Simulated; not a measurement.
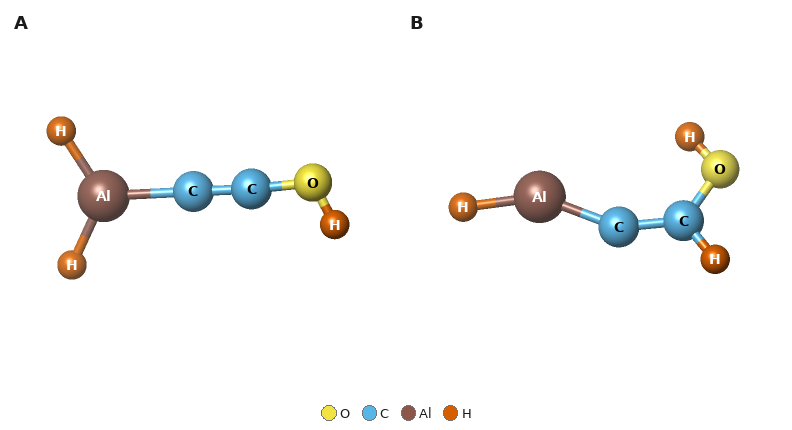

2 stationary structures of one formula. Geometries: PBE0-D4/def2-TZVP. Electronic energies: PBE0-D4/def2-TZVP, without zero-point energy. No frequency run is at hand to confirm each as a minimum. Each is one conformer, not always the lowest.

Rank them by energy, lowest first.

Answer. A is lowest; B lies 0.834 eV above it (Cs).

Time and hardware: of two timed runs behind this (PBE0-D4/def2-TZVP; inputs of 7 atoms), the shorter took 20 s of wall time and the longer 30 s, on 2 threads of Arm Neoverse V1. The hosts were shared, and the program was a development build.
